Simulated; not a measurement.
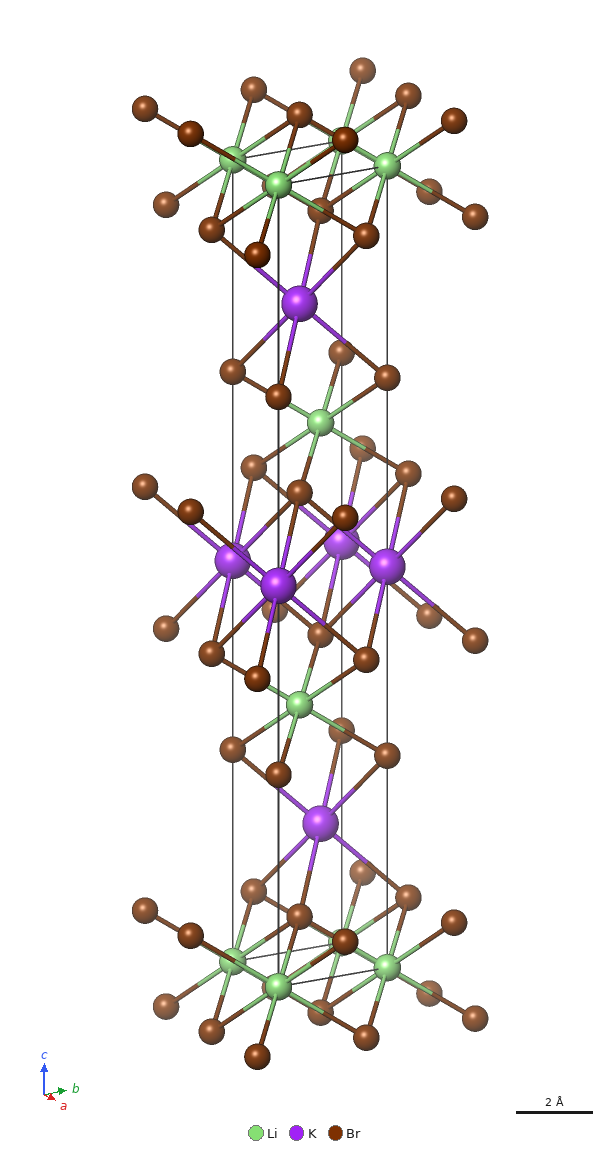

This ball-and-stick model is shown slightly off an axis. The lines enclose the conventional unit cell; boundary atoms appear with their images. Some neighbours outside the box are added.

KLiBr2, α-NaFeO₂ type, space group R-3m (No. 166), a = 4.218 Å, b = 4.218 Å, c = 21.594 Å, α = 90.00°, β = 90.00°, γ = 120.00°. The initial geometry was a structure type filled with these elements by a generator (whether the compound takes this form wasn't checked). Earlier steps of the study may have refined or changed the cell and positions. It was the input of a calculation with the program.

This one geometry was computed with an electronic-structure code (DFT, plane waves, PAW) at five levels of theory: PBE, PBE0, PBE with spin-orbit coupling, HSE06 and r2SCAN. It was relaxed beforehand with r2SCAN.

Q: How does the band gap change with the level of theory?

A: PBE with spin-orbit coupling: a gap of 4.25 eV, direct; PBE: a gap of 4.42 eV, direct; r2SCAN: a gap of 5.12 eV, direct; HSE06: a gap of 5.59 eV, direct; PBE0: a gap of 6.29 eV, direct.

Q: Collect the results in a table.

A:
| level | cutoff (eV) | k-mesh of the run's cell | gap (eV) | pressure (GPa) |
| --- | --- | --- | --- | --- |
| PBE | 420 | 8×8×8 | 4.42 | 0.6 |
| PBE0 | 420 | 6×6×6 | 6.29 | 0.2 |
| PBE with spin-orbit coupling | 420 | 8×8×8 | 4.25 | 0.6 |
| HSE06 | 420 | 6×6×6 | 5.59 | 0.2 |
| r2SCAN | 500 | 8×8×8 | 5.12 | 0.0 |

Gaps are taken on the k-mesh, the band path or extra points of each run.

Time and hardware: 5 timed runs behind this (inputs of 4 atoms) needed 3 s to 8.4 min of wall time each (median 15 s), on 2 threads of Intel Xeon 6975P-C (Granite Rapids). Among them: PBE band structure, 3 s; r2SCAN single point, 5.2 s; HSE06 single point, 7.5 min; PBE0 single point, 8.4 min. The times give a sense of scale, and aren't a controlled comparison. The hosts were shared with other jobs. The program was a development build.
